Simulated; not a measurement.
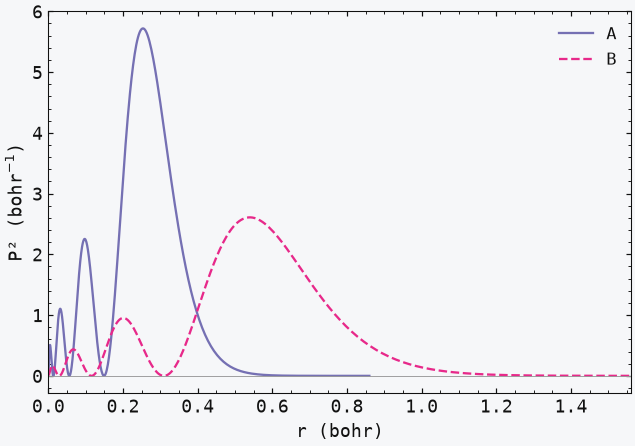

Two nuclei with the same 36 electrons, [Kr], were computed: Fm⁶⁴⁺; Nd²⁴⁺. The calculation used the in-house radial solver at this level: scalar-relativistic Kohn-Sham, LDA (Slater exchange, Perdew-Wang correlation), spin-polarised, spherical densities, finite nucleus.

The plot shows P² of the 4s down orbital in both runs (large components where relativistic).

Assign A and B.

Answer. A is Fm⁶⁴⁺ (⟨r⟩ = 0.256 bohr, eigenvalue −5224 eV); B is Nd²⁴⁺ (⟨r⟩ = 0.558 bohr, eigenvalue −934.7 eV). The larger nuclear charge pulls the orbital in.

Time and hardware: of two timed runs behind this, the shorter needed 0.22 s of wall time and the longer 0.23 s, on one thread (processor not recorded).
